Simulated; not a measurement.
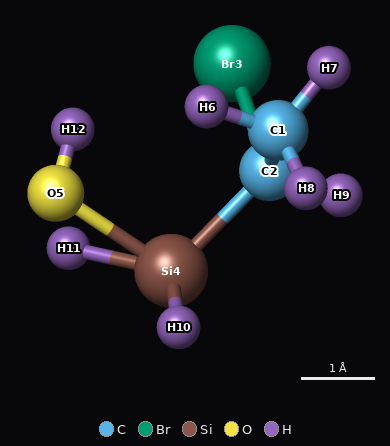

Fig. 1: The structure as given in the input (ball-and-stick view, seen at a tilt; atoms are numbered from 1 in the order of the input). Bond lengths as drawn: Br–C 2.00 Å, C–C 1.52 Å, C–H 1.11 Å, C–Si 1.94 Å, H–O 0.99 Å, H–Si 1.52 to 1.63 Å and O–Si 1.94 Å.

Molecular dynamics of C₂H₇BrOSi (part 1 of 3)

System: C₂H₇BrOSi.
Method: RKS PBE/def2-SVP.

It belongs to a series of runs on one base structure; here: dynamics from the highest image of the converged band. Figures and captions count atoms from 1; the log counts them from 0 in places.

### Input
```yaml
crystal:
  periodic: [false, false, false]
  atoms:
    - { symbol: C, position_ang: [-1.102564, -0.586308, 0.853264] }
    - { symbol: C, position_ang: [0.408085, -0.463427, 0.697204] }
    - { symbol: Br, position_ang: [1.051525, 1.186613, 1.636697] }
    - { symbol: Si, position_ang: [1.016756, -0.299533, -1.137979] }
    - { symbol: O, position_ang: [0.278037, 1.439635, -1.560663] }
    - { symbol: H, position_ang: [-1.633042, 0.226104, 0.316465] }
    - { symbol: H, position_ang: [-1.415732, -0.561693, 1.917349] }
    - { symbol: H, position_ang: [-1.434893, -1.552566, 0.417404] }
    - { symbol: H, position_ang: [0.941031, -1.281165, 1.223661] }
    - { symbol: H, position_ang: [0.070179, -1.223588, -1.891737] }
    - { symbol: H, position_ang: [1.542283, 1.12495, -1.730962] }
    - { symbol: H, position_ang: [0.355234, 1.935877, -0.706602] }
basis:
  gaussian: { orbitals: def2-SVP }
hamiltonian:
  xc: pbe
md:
  timestep: 0.5
  n_steps: 200
  ensemble: nve
  temperature: 100.0
  initial_velocities: maxwell_boltzmann
  seed: 9185
```

Run as:
```bash
dft run input.yaml --threads 2 --pin off --max-ram 3072MiB --backend cpu --events-out ev --progress --plain --runs-dir out
```

### What the program printed
```
Engine: dft, x86_64-unknown-linux-gnu
Functional definition: PBE
  parameter kappa = 0.804
  parameter beta = 0.06672455060314922
  exchange = pbe_x(kappa = kappa, mu = beta*pi^2/3)
  correlation = pbe_c(beta = beta)
1406 factors; their error is unknown
mean field evaluation 1: about -82110.7242 eV, gradient 7.5e1 eV
mean field evaluation 2: about -82048.5990 eV, gradient 1.7e2 eV
mean field evaluation 4: about -82122.0904 eV, gradient 2.4e1 eV
mean field evaluation 8: about -82123.5198 eV, gradient 1.4e-1 eV
mean field evaluation 16: about -82123.4091 eV, gradient 1.8e-3 eV
mean field -82123.40907200 eV, -3017.9796181501 hartree, gradient 4.7e-5 eV, S^2 0.000000; 0 other end points of the search recorded, 0 dependent functions left out
the calculation of the forces begins
reference -82123.40910759 eV, -3017.9796194580 hartree; 38, 38 occupied and 89, 89 virtual orbitals, 1406 factors
md step     0: t =     0.00 fs  T =   100.0 K  F+E_penalty+E_count = -82123.40907200 eV  E_kin = 0.129260 eV  conserved = -82123.27981200 eV  (30 SCF iters)
these checks for a lower state are left out or cut short: starts, cluster_reference, orbital_swaps, neighbouring_geometries, increment
1406 factors; their error is unknown
mean field -82123.40668001 eV, -3017.9795302459 hartree, gradient 1.0e-5 eV, S^2 0.000000; 0 other end points of the search recorded, 0 dependent functions left out
the calculation of the forces begins
reference -82123.40671559 eV, -3017.9795315536 hartree; 38, 38 occupied and 89, 89 virtual orbitals, 1406 factors
md step     1: t =     0.50 fs  T =    98.2 K  F+E_penalty+E_count = -82123.40668001 eV  E_kin = 0.126891 eV  conserved = -82123.27978872 eV  (33 SCF iters)
[... from here on the SCF iterations and repeated set-up lines of each step are left out, up to the last step ...]
md step     2: t =     1.00 fs  T =    92.9 K  F+E_penalty+E_count = -82123.39974800 eV  E_kin = 0.120042 eV  conserved = -82123.27970635 eV  (33 SCF iters)
md step     3: t =     1.50 fs  T =    85.1 K  F+E_penalty+E_count = -82123.38959986 eV  E_kin = 0.110015 eV  conserved = -82123.27958509 eV  (33 SCF iters)
md step     4: t =     2.00 fs  T =    76.3 K  F+E_penalty+E_count = -82123.37814899 eV  E_kin = 0.098688 eV  conserved = -82123.27946102 eV  (33 SCF iters)
md step     5: t =     2.50 fs  T =    68.1 K  F+E_penalty+E_count = -82123.36734887 eV  E_kin = 0.087978 eV  conserved = -82123.27937064 eV  (33 SCF iters)
md step     6: t =     3.00 fs  T =    61.3 K  F+E_penalty+E_count = -82123.35862302 eV  E_kin = 0.079285 eV  conserved = -82123.27933821 eV  (33 SCF iters)
md step     7: t =     3.50 fs  T =    56.6 K  F+E_penalty+E_count = -82123.35249024 eV  E_kin = 0.073125 eV  conserved = -82123.27936543 eV  (34 SCF iters)
md step     8: t =     4.00 fs  T =    53.5 K  F+E_penalty+E_count = -82123.34853636 eV  E_kin = 0.069104 eV  conserved = -82123.27943207 eV  (34 SCF iters)
md step     9: t =     4.50 fs  T =    51.2 K  F+E_penalty+E_count = -82123.34572351 eV  E_kin = 0.066217 eV  conserved = -82123.27950642 eV  (34 SCF iters)
md step    10: t =     5.00 fs  T =    49.0 K  F+E_penalty+E_count = -82123.34288011 eV  E_kin = 0.063321 eV  conserved = -82123.27955889 eV  (34 SCF iters)
md step    11: t =     5.50 fs  T =    46.1 K  F+E_penalty+E_count = -82123.33916492 eV  E_kin = 0.059593 eV  conserved = -82123.27957189 eV  (34 SCF iters)
md step    12: t =     6.00 fs  T =    42.4 K  F+E_penalty+E_count = -82123.33434995 eV  E_kin = 0.054807 eV  conserved = -82123.27954303 eV  (34 SCF iters)
md step    13: t =     6.50 fs  T =    38.2 K  F+E_penalty+E_count = -82123.32886618 eV  E_kin = 0.049383 eV  conserved = -82123.27948304 eV  (34 SCF iters)
md step    14: t =     7.00 fs  T =    34.2 K  F+E_penalty+E_count = -82123.32364009 eV  E_kin = 0.044229 eV  conserved = -82123.27941150 eV  (34 SCF iters)
md step    15: t =     7.50 fs  T =    31.3 K  F+E_penalty+E_count = -82123.31979198 eV  E_kin = 0.040443 eV  conserved = -82123.27934919 eV  (34 SCF iters)
md step    16: t =     8.00 fs  T =    30.2 K  F+E_penalty+E_count = -82123.31829384 eV  E_kin = 0.038978 eV  conserved = -82123.27931550 eV  (34 SCF iters)
md step    17: t =     8.50 fs  T =    31.2 K  F+E_penalty+E_count = -82123.31966782 eV  E_kin = 0.040346 eV  conserved = -82123.27932157 eV  (31 SCF iters)
md step    18: t =     9.00 fs  T =    34.4 K  F+E_penalty+E_count = -82123.32381118 eV  E_kin = 0.044444 eV  conserved = -82123.27936751 eV  (34 SCF iters)
md step    19: t =     9.50 fs  T =    39.1 K  F+E_penalty+E_count = -82123.32999457 eV  E_kin = 0.050553 eV  conserved = -82123.27944192 eV  (35 SCF iters)
md step    20: t =    10.00 fs  T =    44.5 K  F+E_penalty+E_count = -82123.33704076 eV  E_kin = 0.057515 eV  conserved = -82123.27952549 eV  (34 SCF iters)
md step    21: t =    10.50 fs  T =    49.5 K  F+E_penalty+E_count = -82123.34363806 eV  E_kin = 0.064044 eV  conserved = -82123.27959437 eV  (34 SCF iters)
md step    22: t =    11.00 fs  T =    53.4 K  F+E_penalty+E_count = -82123.34871284 eV  E_kin = 0.069085 eV  conserved = -82123.27962777 eV  (34 SCF iters)
md step    23: t =    11.50 fs  T =    55.8 K  F+E_penalty+E_count = -82123.35175335 eV  E_kin = 0.072139 eV  conserved = -82123.27961434 eV  (34 SCF iters)
md step    24: t =    12.00 fs  T =    56.8 K  F+E_penalty+E_count = -82123.35298137 eV  E_kin = 0.073424 eV  conserved = -82123.27955753 eV  (34 SCF iters)
md step    25: t =    12.50 fs  T =    57.1 K  F+E_penalty+E_count = -82123.35329131 eV  E_kin = 0.073814 eV  conserved = -82123.27947685 eV  (34 SCF iters)
md step    26: t =    13.00 fs  T =    57.7 K  F+E_penalty+E_count = -82123.35394112 eV  E_kin = 0.074538 eV  conserved = -82123.27940278 eV  (34 SCF iters)
md step    27: t =    13.50 fs  T =    59.3 K  F+E_penalty+E_count = -82123.35607818 eV  E_kin = 0.076713 eV  conserved = -82123.27936547 eV  (33 SCF iters)
md step    28: t =    14.00 fs  T =    62.6 K  F+E_penalty+E_count = -82123.36027622 eV  E_kin = 0.080895 eV  conserved = -82123.27938139 eV  (33 SCF iters)
md step    29: t =    14.50 fs  T =    67.2 K  F+E_penalty+E_count = -82123.36628454 eV  E_kin = 0.086839 eV  conserved = -82123.27944534 eV  (33 SCF iters)
md step    30: t =    15.00 fs  T =    72.4 K  F+E_penalty+E_count = -82123.37310832 eV  E_kin = 0.093575 eV  conserved = -82123.27953304 eV  (33 SCF iters)
md step    31: t =    15.50 fs  T =    77.2 K  F+E_penalty+E_count = -82123.37938477 eV  E_kin = 0.099774 eV  conserved = -82123.27961085 eV  (33 SCF iters)
md step    32: t =    16.00 fs  T =    80.6 K  F+E_penalty+E_count = -82123.38389662 eV  E_kin = 0.104246 eV  conserved = -82123.27965038 eV  (33 SCF iters)
md step    33: t =    16.50 fs  T =    82.3 K  F+E_penalty+E_count = -82123.38602095 eV  E_kin = 0.106385 eV  conserved = -82123.27963599 eV  (33 SCF iters)
md step    34: t =    17.00 fs  T =    82.3 K  F+E_penalty+E_count = -82123.38598057 eV  E_kin = 0.106413 eV  conserved = -82123.27956750 eV  (33 SCF iters)
md step    35: t =    17.50 fs  T =    81.5 K  F+E_penalty+E_count = -82123.38485339 eV  E_kin = 0.105396 eV  conserved = -82123.27945721 eV  (33 SCF iters)
md step    36: t =    18.00 fs  T =    81.3 K  F+E_penalty+E_count = -82123.38437635 eV  E_kin = 0.105049 eV  conserved = -82123.27932743 eV  (31 SCF iters)
md step    37: t =    18.50 fs  T =    83.1 K  F+E_penalty+E_count = -82123.38660720 eV  E_kin = 0.107405 eV  conserved = -82123.27920200 eV  (33 SCF iters)
md step    38: t =    19.00 fs  T =    88.5 K  F+E_penalty+E_count = -82123.39354114 eV  E_kin = 0.114438 eV  conserved = -82123.27910269 eV  (33 SCF iters)
md step    39: t =    19.50 fs  T =    98.8 K  F+E_penalty+E_count = -82123.40676479 eV  E_kin = 0.127721 eV  conserved = -82123.27904425 eV  (33 SCF iters)
md step    40: t =    20.00 fs  T =   114.7 K  F+E_penalty+E_count = -82123.42722976 eV  E_kin = 0.148200 eV  conserved = -82123.27902983 eV  (33 SCF iters)
md step    41: t =    20.50 fs  T =   136.3 K  F+E_penalty+E_count = -82123.45520601 eV  E_kin = 0.176155 eV  conserved = -82123.27905071 eV  (32 SCF iters)
md step    42: t =    21.00 fs  T =   163.5 K  F+E_penalty+E_count = -82123.49042770 eV  E_kin = 0.211340 eV  conserved = -82123.27908752 eV  (32 SCF iters)
md step    43: t =    21.50 fs  T =   196.0 K  F+E_penalty+E_count = -82123.53240237 eV  E_kin = 0.253286 eV  conserved = -82123.27911594 eV  (32 SCF iters)
md step    44: t =    22.00 fs  T =   233.4 K  F+E_penalty+E_count = -82123.58080375 eV  E_kin = 0.301692 eV  conserved = -82123.27911218 eV  (32 SCF iters)
md step    45: t =    22.50 fs  T =   276.0 K  F+E_penalty+E_count = -82123.63584641 eV  E_kin = 0.356785 eV  conserved = -82123.27906115 eV  (32 SCF iters)
md step    46: t =    23.00 fs  T =   324.6 K  F+E_penalty+E_count = -82123.69852263 eV  E_kin = 0.419559 eV  conserved = -82123.27896325 eV  (32 SCF iters)
md step    47: t =    23.50 fs  T =   380.4 K  F+E_penalty+E_count = -82123.77059860 eV  E_kin = 0.491762 eV  conserved = -82123.27883708 eV  (31 SCF iters)
md step    48: t =    24.00 fs  T =   445.3 K  F+E_penalty+E_count = -82123.85432341 eV  E_kin = 0.575607 eV  conserved = -82123.27871623 eV  (32 SCF iters)
md step    49: t =    24.50 fs  T =   520.9 K  F+E_penalty+E_count = -82123.95190146 eV  E_kin = 0.673260 eV  conserved = -82123.27864112 eV  (32 SCF iters)
md step    50: t =    25.00 fs  T =   608.3 K  F+E_penalty+E_count = -82124.06487845 eV  E_kin = 0.786232 eV  conserved = -82123.27864600 eV  (32 SCF iters)
md step    51: t =    25.50 fs  T =   707.8 K  F+E_penalty+E_count = -82124.19363820 eV  E_kin = 0.914890 eV  conserved = -82123.27874829 eV  (32 SCF iters)
md step    52: t =    26.00 fs  T =   818.7 K  F+E_penalty+E_count = -82124.33715087 eV  E_kin = 1.058199 eV  conserved = -82123.27895186 eV  (32 SCF iters)
md step    53: t =    26.50 fs  T =   939.0 K  F+E_penalty+E_count = -82124.49296141 eV  E_kin = 1.213710 eV  conserved = -82123.27925185 eV  (31 SCF iters)
md step    54: t =    27.00 fs  T =  1065.8 K  F+E_penalty+E_count = -82124.65732578 eV  E_kin = 1.377686 eV  conserved = -82123.27963928 eV  (31 SCF iters)
md step    55: t =    27.50 fs  T =  1195.5 K  F+E_penalty+E_count = -82124.82541309 eV  E_kin = 1.545317 eV  conserved = -82123.28009638 eV  (31 SCF iters)
md step    56: t =    28.00 fs  T =  1323.7 K  F+E_penalty+E_count = -82124.99159189 eV  E_kin = 1.711001 eV  conserved = -82123.28059124 eV  (31 SCF iters)
md step    57: t =    28.50 fs  T =  1445.8 K  F+E_penalty+E_count = -82125.14985761 eV  E_kin = 1.868780 eV  conserved = -82123.28107798 eV  (31 SCF iters)
md step    58: t =    29.00 fs  T =  1557.2 K  F+E_penalty+E_count = -82125.29440104 eV  E_kin = 2.012892 eV  conserved = -82123.28150860 eV  (31 SCF iters)
md step    59: t =    29.50 fs  T =  1654.3 K  F+E_penalty+E_count = -82125.42018690 eV  E_kin = 2.138341 eV  conserved = -82123.28184618 eV  (31 SCF iters)
md step    60: t =    30.00 fs  T =  1733.9 K  F+E_penalty+E_count = -82125.52337295 eV  E_kin = 2.241296 eV  conserved = -82123.28207667 eV  (31 SCF iters)
md step    61: t =    30.50 fs  T =  1794.3 K  F+E_penalty+E_count = -82125.60145411 eV  E_kin = 2.319249 eV  conserved = -82123.28220474 eV  (31 SCF iters)
md step    62: t =    31.00 fs  T =  1834.2 K  F+E_penalty+E_count = -82125.65317614 eV  E_kin = 2.370932 eV  conserved = -82123.28224432 eV  (31 SCF iters)
md step    63: t =    31.50 fs  T =  1853.7 K  F+E_penalty+E_count = -82125.67835027 eV  E_kin = 2.396142 eV  conserved = -82123.28220839 eV  (31 SCF iters)
md step    64: t =    32.00 fs  T =  1853.3 K  F+E_penalty+E_count = -82125.67769238 eV  E_kin = 2.395585 eV  conserved = -82123.28210760 eV  (31 SCF iters)
md step    65: t =    32.50 fs  T =  1834.1 K  F+E_penalty+E_count = -82125.65272898 eV  E_kin = 2.370782 eV  conserved = -82123.28194713 eV  (30 SCF iters)
md step    66: t =    33.00 fs  T =  1798.0 K  F+E_penalty+E_count = -82125.60577844 eV  E_kin = 2.324049 eV  conserved = -82123.28172990 eV  (32 SCF iters)
md step    67: t =    33.50 fs  T =  1747.2 K  F+E_penalty+E_count = -82125.53995360 eV  E_kin = 2.258490 eV  conserved = -82123.28146330 eV  (32 SCF iters)
md step    68: t =    34.00 fs  T =  1684.9 K  F+E_penalty+E_count = -82125.45909075 eV  E_kin = 2.177927 eV  conserved = -82123.28116335 eV  (32 SCF iters)
md step    69: t =    34.50 fs  T =  1614.3 K  F+E_penalty+E_count = -82125.36752077 eV  E_kin = 2.086662 eV  conserved = -82123.28085842 eV  (32 SCF iters)
md step    70: t =    35.00 fs  T =  1538.8 K  F+E_penalty+E_count = -82125.26965084 eV  E_kin = 1.989069 eV  conserved = -82123.28058221 eV  (32 SCF iters)
md step    71: t =    35.50 fs  T =  1461.5 K  F+E_penalty+E_count = -82125.16944654 eV  E_kin = 1.889080 eV  conserved = -82123.28036621 eV  (32 SCF iters)
md step    72: t =    36.00 fs  T =  1384.6 K  F+E_penalty+E_count = -82125.06996713 eV  E_kin = 1.789742 eV  conserved = -82123.28022513 eV  (30 SCF iters)
md step    73: t =    36.50 fs  T =  1309.8 K  F+E_penalty+E_count = -82124.97314320 eV  E_kin = 1.692991 eV  conserved = -82123.28015197 eV  (30 SCF iters)
md step    74: t =    37.00 fs  T =  1237.6 K  F+E_penalty+E_count = -82124.87988910 eV  E_kin = 1.599769 eV  conserved = -82123.28012050 eV  (31 SCF iters)
md step    75: t =    37.50 fs  T =  1168.5 K  F+E_penalty+E_count = -82124.79050782 eV  E_kin = 1.510411 eV  conserved = -82123.28009643 eV  (31 SCF iters)
md step    76: t =    38.00 fs  T =  1102.6 K  F+E_penalty+E_count = -82124.70522007 eV  E_kin = 1.425170 eV  conserved = -82123.28004995 eV  (32 SCF iters)
md step    77: t =    38.50 fs  T =  1040.3 K  F+E_penalty+E_count = -82124.62461995 eV  E_kin = 1.344652 eV  conserved = -82123.27996775 eV  (31 SCF iters)
md step    78: t =    39.00 fs  T =   982.6 K  F+E_penalty+E_count = -82124.54990205 eV  E_kin = 1.270050 eV  conserved = -82123.27985167 eV  (32 SCF iters)
md step    79: t =    39.50 fs  T =   930.8 K  F+E_penalty+E_count = -82124.48283134 eV  E_kin = 1.203113 eV  conserved = -82123.27971813 eV  (30 SCF iters)
md step    80: t =    40.00 fs  T =   886.5 K  F+E_penalty+E_count = -82124.42548838 eV  E_kin = 1.145896 eV  conserved = -82123.27959232 eV  (30 SCF iters)
md step    81: t =    40.50 fs  T =   851.3 K  F+E_penalty+E_count = -82124.37987845 eV  E_kin = 1.100377 eV  conserved = -82123.27950102 eV  (30 SCF iters)
md step    82: t =    41.00 fs  T =   826.3 K  F+E_penalty+E_count = -82124.34750716 eV  E_kin = 1.068038 eV  conserved = -82123.27946875 eV  (31 SCF iters)
md step    83: t =    41.50 fs  T =   811.9 K  F+E_penalty+E_count = -82124.32900483 eV  E_kin = 1.049491 eV  conserved = -82123.27951340 eV  (31 SCF iters)
md step    84: t =    42.00 fs  T =   807.8 K  F+E_penalty+E_count = -82124.32386149 eV  E_kin = 1.044219 eV  conserved = -82123.27964206 eV  (30 SCF iters)
md step    85: t =    42.50 fs  T =   812.7 K  F+E_penalty+E_count = -82124.33030907 eV  E_kin = 1.050452 eV  conserved = -82123.27985687 eV  (30 SCF iters)
md step    86: t =    43.00 fs  T =   824.1 K  F+E_penalty+E_count = -82124.34532231 eV  E_kin = 1.065168 eV  conserved = -82123.28015470 eV  (30 SCF iters)
md step    87: t =    43.50 fs  T =   838.8 K  F+E_penalty+E_count = -82124.36471373 eV  E_kin = 1.084185 eV  conserved = -82123.28052901 eV  (31 SCF iters)
md step    88: t =    44.00 fs  T =   852.8 K  F+E_penalty+E_count = -82124.38330179 eV  E_kin = 1.102337 eV  conserved = -82123.28096474 eV  (31 SCF iters)
md step    89: t =    44.50 fs  T =   861.7 K  F+E_penalty+E_count = -82124.39520537 eV  E_kin = 1.113771 eV  conserved = -82123.28143459 eV  (31 SCF iters)
md step    90: t =    45.00 fs  T =   860.6 K  F+E_penalty+E_count = -82124.39435667 eV  E_kin = 1.112474 eV  conserved = -82123.28188299 eV  (31 SCF iters)
md step    91: t =    45.50 fs  T =   845.8 K  F+E_penalty+E_count = -82124.37544044 eV  E_kin = 1.093236 eV  conserved = -82123.28220488 eV  (31 SCF iters)
```

The PBE/def2-SVP dynamics run behind this (12 atoms in its input) took 6.3 min of wall time on 2 threads of Intel Xeon Platinum 8488C (Sapphire Rapids), with a peak memory of 0.19 GiB. The host was shared, so the time is rough. The program was a development build.
